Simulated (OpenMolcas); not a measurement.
# C$_{2}$H$_{4}$Si: energy and gradient calculation (part 1 of 2)

C$_{2}$H$_{4}$Si, computed with MP2/ANO-XS-VDZP, RHF (OpenMolcas 26.06).

The geometry comes from this level: PBE0-D4/def2-TZVP.

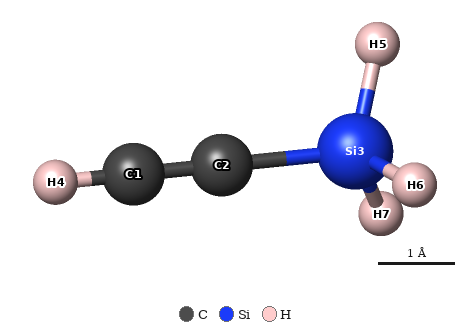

Figure 1. The input geometry (ball-and-stick view, seen at a tilt; atoms are numbered from 1 in the order of the input). Bond lengths as drawn: C–C 1.21 Å, C–H 1.07 Å, C–Si 1.82 Å and H–Si 1.48 Å.

Key numbers

- outcome: converged
- total energy: −367.147940 hartree
- SCF energy: −366.799432 hartree
- MP2 energy: −367.147940 hartree
- correlation energy: −0.348508 hartree
- basis functions: 66
- largest force: 3.518 eV/Å
- HOMO of the SCF reference: −10.95 eV
- LUMO of the SCF reference: 3.98 eV
- hardware: 1 thread of Arm Neoverse V1, 24 GiB of memory available, shared host
- wall time: 6 s
- peak memory: 0.41 GiB

Remarks

These settings are looser than, or depart from, a standard set-up, so the numbers are not reference values for this system. The record of the run, not the program, notes: basis set made for a relativistic Hamiltonian, run without one.

The input
```
* C2H4Si MP2

&gateway
 coord
 7
 angstrom
 C       -0.580700      -1.871400       0.172200
 C       -0.218500      -0.726500       0.062400
 Si       0.329800       1.004300      -0.103800
 H       -0.901000      -2.883500       0.269300
 H       -0.094500       1.528300      -1.425000
 H       -0.281700       1.818100       0.974900
 H        1.807900       1.062900       0.004400
 basis=ANO-XS-VDZP
 group=NoSym

&seward

&scf
 prorbitals=0

&mbpt2
 frozen=7
 grdt

&alaska
```

Launch command:
```bash
export MOLCAS_MEM=1860
pymolcas job.inp > job.log
```

The program's output
```
--- Start Module: gateway ---

                                              &GATEWAY

                       available to each process: 1.9 GB of memory, 1 thread

++    Symmetry information:
      ---------------------

                    Character Table for C1

                             E
                    a        1  x, y, xy, Rz, z, xz, Ry, yz, Rx, I
--

++    Basis set information:
      ----------------------

      Basis set label: C.ANO-XS...3S2P1D.

      Electronic valence basis set:
      ------------------
      Associated Effective Charge   6.000000 au
      Associated Actual Charge      6.000000 au
      Nuclear Model: Finite nucleus - Gaussian distribution
        Gaussian exponent, Xi/bohr**(-2):  6.80775E+08

      Shell  nPrim  nBasis  Cartesian Spherical Contaminant
         s       8       3        X
         p       4       2        X
         d       1       1                 X

      Basis set label: SI.ANO-XS...4S3P1D.

      Electronic valence basis set:
      ------------------
      Associated Effective Charge  14.000000 au
      Associated Actual Charge     14.000000 au
      Nuclear Model: Finite nucleus - Gaussian distribution
        Gaussian exponent, Xi/bohr**(-2):  4.34677E+08

      Shell  nPrim  nBasis  Cartesian Spherical Contaminant
         s      11       4        X
         p       7       3        X
         d       1       1                 X

      Basis set label: H.ANO-XS...2S1P.

      Electronic valence basis set:
      ------------------
      Associated Effective Charge   1.000000 au
      Associated Actual Charge      1.000000 au
      Nuclear Model: Finite nucleus - Gaussian distribution
        Gaussian exponent, Xi/bohr**(-2):  2.12482E+09

      Shell  nPrim  nBasis  Cartesian Spherical Contaminant
         s       4       2        X
         p       1       1        X
--

++    Molecular structure info:
      -------------------------

                    ************************************************
                    **** Cartesian Coordinates / bohr, angstrom ****
                    ************************************************

     Center  Label                x              y              z                     x              y              z
        1      C1              -1.097364      -3.536433       0.325411             -0.580700      -1.871400       0.172200
        2      C2              -0.412905      -1.372886       0.117919             -0.218500      -0.726500       0.062400
        3      SI3              0.623232       1.897852      -0.196154              0.329800       1.004300      -0.103800
        4      H4              -1.702643      -5.449025       0.508903             -0.901000      -2.883500       0.269300
        5      H5              -0.178579       2.888068      -2.692860             -0.094500       1.528300      -1.425000
        6      H6              -0.532336       3.435711       1.842294             -0.281700       1.818100       0.974900
        7      H7               3.416436       2.008590       0.008315              1.807900       1.062900       0.004400

                    ***************************************
                    *    InterNuclear Distances / bohr    *
                    ***************************************

               1 C1            2 C2            3 SI3           4 H4            5 H5            6 H6
    1 C1       0.000000
    2 C2       2.278700        0.000000
    3 SI3      5.723979        3.445279        0.000000
    4 H4       2.014458        4.293158        7.738437        0.000000
    5 H5       7.157398        5.109904        2.803029        9.059867        0.000000
    6 H6       7.157583        5.109828        2.802787        9.060137        4.581776        0.000000
    7 H7       7.156970        5.109819        2.802866        9.059337        4.581917        4.581807

               7 H7
    7 H7       0.000000

                    *******************************************
                    *    InterNuclear Distances / angstrom    *
                    *******************************************

               1 C1            2 C2            3 SI3           4 H4            5 H5            6 H6
    1 C1       0.000000
    2 C2       1.205836        0.000000
    3 SI3      3.028999        1.823163        0.000000
    4 H4       1.066005        2.271841        4.095004        0.000000
    5 H5       3.787532        2.704045        1.483299        4.794275        0.000000
    6 H6       3.787630        2.704004        1.483171        4.794418        2.424572        0.000000
    7 H7       3.787306        2.704000        1.483213        4.793995        2.424646        2.424588

               7 H7
    7 H7       0.000000

                    **************************************
                    *    Valence Bond Angles / degree    *
                    **************************************
                          Atom centers                 Phi
                      2 C2       1 C1       4 H4       179.99
                      5 H5       3 SI3      6 H6       109.64
                      5 H5       3 SI3      7 H7       109.64
                      6 H6       3 SI3      7 H7       109.64
--

            Nuclear Potential Energy             83.04789072 au

--- Stop Module: gateway /rc=_RC_ALL_IS_WELL_ ---

--- Start Module: seward ---

                                              &SEWARD

                       available to each process: 1.9 GB of memory, 1 thread

               SEWARD will generate:
                  Multipole Moment integrals up to order  2
                  Kinetic Energy integrals
                  Nuclear Attraction integrals (finite nuclei - Gaussian type)
                  One-Electron Hamiltonian integrals
                  Velocity integrals
                  Orbital angular momentum around (  0.0058  -0.0520  -0.0090 )
                  Velocity quadrupole around (  0.0058  -0.0520  -0.0090 )
                  Two-Electron Repulsion integrals

                   Integrals are discarded if absolute value <: 1.00E-14
                   Integral cutoff threshold is set to       <: 1.00E-16

            Nuclear Potential Energy             83.04789072 au

      Basis set specifications :
      Symmetry species         a
      Basis functions           66

--- Stop Module: seward /rc=_RC_ALL_IS_WELL_ ---
--- Module seward spent 1 second ---

--- Start Module: scf ---

                                                &SCF

                       available to each process: 1.9 GB of memory, 1 thread

++    Input section:
      --------------

      Header of the integral files:

      Cartesian coordinates in angstrom:
      -----------------------------------------------------
      No.  Label        X            Y            Z
      -----------------------------------------------------
       1   C1        -0.58070000  -1.87140000   0.17220000
       2   C2        -0.21850000  -0.72650000   0.06240000
       3   SI3        0.32980000   1.00430000  -0.10380000
       4   H4        -0.90100000  -2.88350000   0.26930000
       5   H5        -0.09450000   1.52830000  -1.42500000
       6   H6        -0.28170000   1.81810000   0.97490000
       7   H7         1.80790000   1.06290000   0.00440000
      -----------------------------------------------------
      Nuclear repulsion energy =   83.04789072
--

++    Orbital specifications:
      -----------------------

      Symmetry species               1
                                     a
      Frozen orbitals                0
      Occupied orbitals             15
      Secondary orbitals            51
      Deleted orbitals               0
      Total number of orbitals      66
      Number of basis functions     66
--

      Molecular charge                           0.000

++    Optimization specifications:
      ----------------------------

      SCF Algorithm: Conventional
      Minimized density differences are used
      Number of density matrices in core                 5
      Maximum number of NDDO SCF iterations            400
      Maximum number of HF SCF iterations              400
      Threshold for SCF energy change             1.00E-09
      Threshold for density matrix                1.00E-04
      Threshold for Fock matrix                   1.50E-04
      Threshold for linear dependence             1.00E-09
      Threshold at which DIIS is turned on        1.50E-01
      Maximum depth in the DIIS procedure                5
      Maximum depth in the BFGS Hessian update          30
      Threshold at which QNR/C2DIIS is turned on  7.50E-02
      Threshold for Norm(delta) (QNR/C2DIIS)      1.00E-03
      All orbitals punched on: SCFORB
--

      Input vectors read from INPORB
      Orbital file label: *Guess orbitals

++ Convergence information
                                   SCF        iterations: Energy and convergence statistics

Iter     Tot. SCF        One-elec.       Two-elec.     Energy      Max Dij or  Max Fij      DNorm      TNorm      AccCon     Time
         Energy          Energy          Energy        Change      Delta Norm                                                in Sec.
   1  -366.452721344  -663.606416198   214.105804138   0.00E+00    2.50E-01*   1.36E-01*    7.00E+00   9.52E+01   None         0.
   2  -366.777719411  -671.018288742   221.192678615  -3.25E-01*   8.19E-02*   3.35E-02*    1.63E+00   9.67E+01   EDIIS        0.
   3  -366.794393582  -669.429360738   219.587076440  -1.67E-02*   3.35E-02*   1.10E-02*    4.03E-01   9.64E+01   c2DIIS       0.
   4  -366.798689297  -669.897417073   220.050837060  -4.30E-03*   2.37E-02*   5.89E-03*    1.47E-01   9.65E+01   QNRc2DIIS    0.
   5  -366.799083586  -669.773393136   219.926418834  -3.94E-04*   1.03E-02*   5.10E-03*    5.85E-02   9.65E+01   QNRc2DIIS    0.
   6  -366.799422437  -669.832288549   219.984975396  -3.39E-04*   2.85E-03*   6.42E-04*    6.08E-03   9.65E+01   QNRc2DIIS    0.
   7  -366.799431913  -669.832205253   219.984882624  -9.48E-06*   2.11E-04    4.34E-05     2.28E-03   9.65E+01   QNRc2DIIS    0.
   8  -366.799431985  -669.832583107   219.985260406  -7.21E-08*   3.53E-05    1.06E-05     4.51E-04   9.65E+01   QNRc2DIIS    0.
   9  -366.799431987  -669.832477247   219.985154543  -2.16E-09*   7.35E-06    2.02E-06     6.81E-05   9.65E+01   QNRc2DIIS    0.
  10  -366.799431987  -669.832444747   219.985122043  -1.08E-10    1.60E-06    6.37E-07     1.24E-05   9.65E+01   QNRc2DIIS    0.

       Convergence after  10 Iterations
--

 *****************************************************************************************************************************
 *                                             SCF/KS-DFT Program, Final results                                             *
 *                                                       Final Results                                                       *
 *****************************************************************************************************************************
```
